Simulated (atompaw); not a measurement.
**A PAW (atompaw) potential for tungsten, from input to tests**

Task: generate the file, and judge it by its logarithmic derivatives, its ghosts and its cutoff.

Program: atompaw 4.2.0.5. Reference atom: PBEsol, scalar-relativistic, spherical and spin-unpolarised. All values are calculated.

**1. The atom and the settings**

The settings as typed:

| Quantity | Value |
| --- | --- |
| element | tungsten (W, Z = 74) |
| type | PAW |
| frozen core | [Kr] 4d10 |
| valence charge | 28 |
| reference configuration | 4f14 5s2 5p6 5d4 6s2 6p0 |
| partial waves | 5s (bound): rc 1.90 bohr; 6s (bound): rc 2.40 bohr; 5p (bound): rc 1.95 bohr; 6p (bound, empty): rc 1.90 bohr; 5d (bound): rc 2.40 bohr; 5d channel at 2.1 Ry: rc 2.40 bohr; 4f (bound): rc 1.25 bohr; 4f channel at 1.1 Ry: rc 1.25 bohr |
| local potential | bessel scheme, radius 1.70 bohr |
| core correction | smooth core density matched at 1.75 bohr |
| augmentation charge | besselshape compensation charge, radius 1.75 bohr; PAW radius 2.40 bohr; waves and projectors: custom rrkj vanderbiltortho |

**2. Generation**

File W.input:

```
W 74
GGA-PBESOL scalarrelativistic loggrid 2001 logderivrange -8 5 326
6 6 5 4 0 0
6 1 0
5 2 4
0 0 0
c
c
c
c
v
v
c
c
c
v
v
c
c
v
v
3
2.40 1.75 1.70 1.75
n
n
y
2.1
n
y
1.1
n
custom rrkj vanderbiltortho besselshape
bessel
1.90
2.40
1.95
1.90
2.40
2.40
1.25
1.25
PWSCFOUT
UPFDX 0.0125d0 UPFXMIN -7.d0 UPFZMESH 74.d0
END
```

Launch:

```sh
$ atompaw < W.input > W.log
```

Output in the file W (summary file):

```text
 Completed calculations for W (AE)

 Exchange-correlation type: GGA, Perdew-Burke-Ernzerhof modified (PBEsol)

 Radial integration grid is logarithmic 
 r0 =   9.2376146E-05 h =   6.8358348E-03   n =      2001 rmax =   8.0000000E+01

 Scalar relativistic calculation

 AEatom converged in  40 iterations
   nz     =  74.00
   delta  =       4.402456695013E-15

 All Electron Orbital energies:         
  n  l      occupancy      energy
  1  0      2.0000000E+00 -5.1061409E+03
  2  0      2.0000000E+00 -8.8132707E+02
  3  0      2.0000000E+00 -2.0295870E+02
  4  0      2.0000000E+00 -4.1845828E+01
  5  0      2.0000000E+00 -5.8143267E+00
  6  0      2.0000000E+00 -4.2233549E-01
  2  1      6.0000000E+00 -7.7079195E+02
  3  1      6.0000000E+00 -1.7023225E+02
  4  1      6.0000000E+00 -3.1111192E+01
  5  1      6.0000000E+00 -3.1767309E+00
  6  1      0.0000000E+00 -9.7872870E-02
  3  2      1.0000000E+01 -1.3259231E+02
  4  2      1.0000000E+01 -1.7512287E+01
  5  2      4.0000000E+00 -3.3162951E-01
  4  3      1.4000000E+01 -2.4429680E+00

 Total energy
   Total                    :   -32275.53435874489514

 ---
 Completed calculations for W (SC)

 Exchange-correlation type: GGA, Perdew-Burke-Ernzerhof modified (PBEsol)

 Radial integration grid is logarithmic 
 r0 =   9.2376146E-05 h =   6.8358348E-03   n =      2001 rmax =   8.0000000E+01

 Scalar relativistic calculation

 SCatom converged in   4 iterations
   nz     =  74.00
   delta  =       1.475003577341E-16

 Valence Electron Orbital energies:         
  n  l      occupancy      energy
   5  0      2.0000000E+00 -5.8143267E+00
   6  0      2.0000000E+00 -4.2233549E-01
   5  1      6.0000000E+00 -3.1767309E+00
   6  1      0.0000000E+00 -9.7872867E-02
   5  2      4.0000000E+00 -3.3162951E-01
   4  3      1.4000000E+01 -2.4429680E+00

 Total energy
   Total                    :   -32275.53435870562680
   Valence                  :    -1299.58241311974939

 PAW parameters: 
       lmax =            3
         rc =    2.4158281401668655     
        irc =         1489
   rc_shape =    1.7519744698074742     
    rc_vloc =    1.7047161562910729     
    rc_core =    1.7519744698074742     
   Vloc: truncated form - Vps(r)=A.sin(qr)/r for r<rc
   Projector type: RRKJ pseudization + Vanderbilt ortho.
   Bessel compensation charge shape zeroed at   1.7520E+00

 Number of basis functions     8
 No.   n  nodes  l      Energy         Cp coeff         Occ
  1    5    4    0   -0.5814327E+01 -0.7762461E+00  0.2000000E+01
  2    6    5    0   -0.4223355E+00  0.3719798E+01  0.2000000E+01
  3    5    3    1   -0.3176731E+01 -0.9260142E+00  0.6000000E+01
  4    6    4    1   -0.9787287E-01 -0.6839684E+01  0.0000000E+00
  5    5    2    2   -0.3316295E+00 -0.2987106E+01  0.4000000E+01
  6  999    3    2    0.2100000E+01 -0.2087553E+00  0.0000000E+00
  7    4    0    3   -0.2442968E+01 -0.1094130E+00  0.1400000E+02
  8  999    1    3    0.1100000E+01 -0.3326992E+02  0.0000000E+00

 Eigenvalues of overlap operator (in the basis of projectors):
    1        8.42631637E-02
    2        2.51802571E-01
    3        3.42886523E-01
    4        6.26512818E+00
    5        8.80557977E+00
    6        2.11281510E+01
    7        4.15148265E+01
    8        3.61668423E+02

 Orbital leakage outside PAW augmentation regions
   orb  is_core?  %out_of_sphere
   1 0    T           0.00
   2 0    T           0.00
   3 0    T           0.00
   4 0    T           0.00
   5 0    F           0.25
   6 0    F          73.56
   2 1    T           0.00
   3 1    T           0.00
   4 1    T           0.00
   5 1    F           1.62
   6 1    F          93.58
   3 2    T           0.00
   4 2    T           0.00
   5 2    F          28.60
   4 3    F           0.06

 Summary of PAW energies
   Total valence energy     :  -1299.58287962824375
   Smooth energy            :    180.04261371230612
   One center               :  -1479.62549334054984
   Smooth kinetic           :    104.18070231469480
   Vloc energy              :     47.98963008039389
   Smooth exch-corr         :    -20.90963909386896
   One-center xc            :   -614.96070174218937
```

Wall time 14 s (1 thread, shared host).

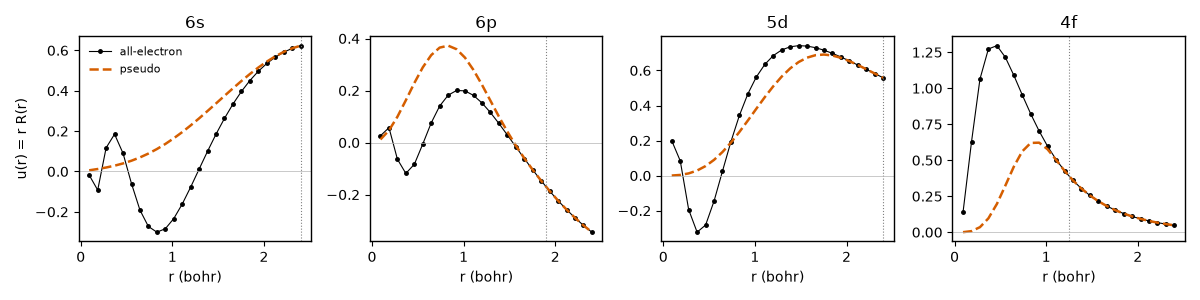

All-electron and pseudo partial waves (6s, 6p, 5d, 4f), with the matching radii dotted. The curves join 26 sampled radii, too few to resolve the innermost nodes.

**3. Scattering by logarithmic derivatives**

Taken from the files of the generation run. The phase is arctan(r·u′/u) with u = r·R, unwrapped, with energies in Ry. A pole is an energy at which the radial function vanishes at the test radius. The pseudo phase is shifted by a multiple of π to meet the all-electron one at the reference energy. Levels narrower than the energy grid can be missing from the poles. The last column is the largest difference on the grid between −1 and +1 Ry.

| channel | radius (bohr) | reference (Ry) | poles AE | poles PS | window around the reference with phases within 0.05 rad (Ry) | largest difference near zero (rad) |
| --- | --- | --- | --- | --- | --- | --- |
| s | 2.42 | -0.42 | -5.76, 3.24 | -5.76, 3.04 | below 4.8 | 0.006 |
| p | 2.42 | -0.10 | -3.00 | -3.00, 4.99 | the whole range | 0.002 |
| d | 2.42 | -0.33 | 0.56 | 0.55 | below 3.4 | 0.004 |
| f | 2.42 | -2.44 | -2.42, 4.51 | -2.42, 4.61 | the whole range | 0.000 |

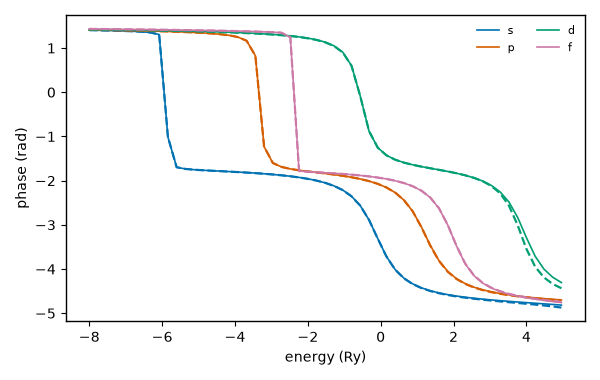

All-electron (solid) and pseudo (dashed) phases against energy.

**4. Cutoff and ghost test in a Bessel basis**

A separate test, outside the generator: the pseudo-atom's Hamiltonian at the reference potential is diagonalised in spherical Bessel functions j_l(qr) that vanish at 20 bohr, with q² up to the cutoff.

All-electron valence levels (Ry): 5s -5.8143, 6s -0.4223, 5p -3.1767, 6p -0.0979, 5d -0.3316, 4f -2.4430. The lowest levels of each channel (Ry) by cutoff; the last column sums, over occupied levels, occupation times the distance from the level at 400 Ry. A positive value at high cutoff is not a bound level.

| cutoff (Ry) | s #1 | s #2 | p #1 | p #2 | d #1 | f #1 | Σ f·Δε (mRy) |
| --- | --- | --- | --- | --- | --- | --- | --- |
| 8 | -5.5824 | -0.4221 | -2.8854 | -0.0599 | -0.2732 | 0.1100 | 38188.5 |
| 18 | -5.8135 | -0.4223 | -3.1716 | -0.0844 | -0.3313 | 0.1100 | 35775.8 |
| 30 | -5.8142 | -0.4224 | -3.1763 | -0.0963 | -0.3316 | 0.1100 | 35745.1 |
| 50 | -5.8143 | -0.4224 | -3.1767 | -0.0978 | -0.3316 | -2.0856 | 5002.7 |
| 70 | -5.8143 | -0.4224 | -3.1767 | -0.0979 | -0.3317 | -2.4133 | 415.2 |
| 110 | -5.8143 | -0.4224 | -3.1768 | -0.0979 | -0.3317 | -2.4417 | 17.6 |
| 140 | -5.8143 | -0.4224 | -3.1768 | -0.0979 | -0.3317 | -2.4427 | 3.1 |
| 160 | -5.8143 | -0.4224 | -3.1768 | -0.0979 | -0.3317 | -2.4428 | 2.2 |
| 200 | -5.8143 | -0.4224 | -3.1768 | -0.0979 | -0.3317 | -2.4429 | 0.7 |
| 260 | -5.8143 | -0.4224 | -3.1768 | -0.0979 | -0.3317 | -2.4429 | 0.3 |
| 400 | -5.8143 | -0.4224 | -3.1768 | -0.0979 | -0.3317 | -2.4430 | 0.0 |

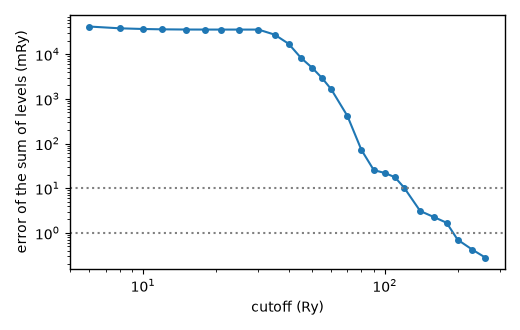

Occupation-weighted error of the valence levels against the cutoff; the dotted lines mark 10 and 1 mRy.

The sum stays within 10 mRy from 140 Ry and within 1 mRy from 200 Ry. The sum leaves out empty levels, which can need more. Ghost test: no level below the all-electron spectrum of its channel (s, p, d, f tested).

**5. Summary of results**

| quantity | value |
| --- | --- |
| cutoffs for 10 and 1 mRy, occupied levels | 140 Ry and 200 Ry |
| bound ghosts | none found |
| largest phase difference near zero energy, channels read | 0.006 rad |
| lowest eigenvalue of the overlap (Bessel basis) | 0.109 (p) |
| share of valence orbitals outside the PAW sphere | 5s 0 %, 6s 74 %, 5p 2 %, 6p 94 %, 5d 29 %, 4f 0 % |
| UPF file | written |

**Reading.** It counts as very hard, with 140 Ry needed at the looser tolerance. The slowest occupied level is 4f: taken alone it needs 120 Ry to come within 1 mRy, against 25 Ry for 5p. No bound ghost shows below the valence levels. Near zero energy the phases of the channels with partial waves agree within 0.006 rad. All of this concerns the isolated atom, not yet a solid.
